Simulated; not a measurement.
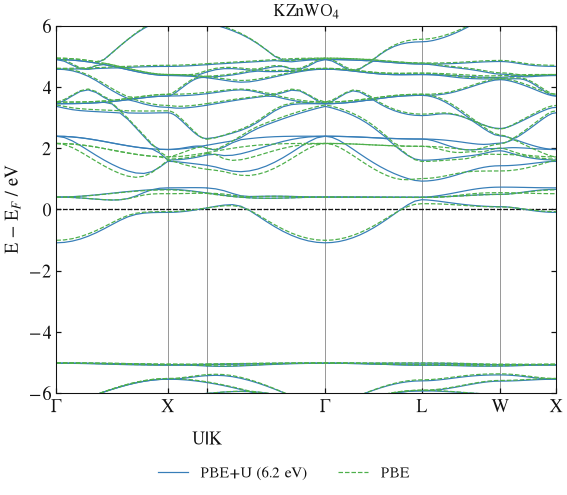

Band structures of KZnWO4, space group F-43m (No. 216), 7 atoms in the cell, by two methods on the same cell. Each is counted from its own Fermi level.

> How do the methods compare?

Both give a metal. The 4 bands that come within 1 eV of the Fermi level differ by 0.07 eV on average and by 0.23 eV at most (at Γ).

Settings. PBE+U (6.2 eV): DFT PBE+U, scalar-relativistic, plane waves, PAW, Ueff = 6.2 eV on W d, no spin polarisation, 8×8×8 k mesh, 420 eV cutoff, Gaussian smearing of 0.1 eV. PBE: DFT PBE, scalar-relativistic, plane waves, PAW, no spin polarisation, 8×8×8 k mesh, 420 eV cutoff, Gaussian smearing of 0.1 eV.

The structure is an invented one, so it need not be a known or stable phase. The electron count is odd and the run has no spin polarisation, so a magnetic state may lie lower. The starting guess was a poor one. Spin-orbit coupling is left out, which matters for W.

Wall-clock times with 7 atoms in the input: PBE single point, 2.6 min; PBE+U single point, 2.8 min. They ran on one thread of Arm Neoverse V1. The times give a sense of scale, and aren't a controlled comparison. The hosts were shared, and the program was a development build.
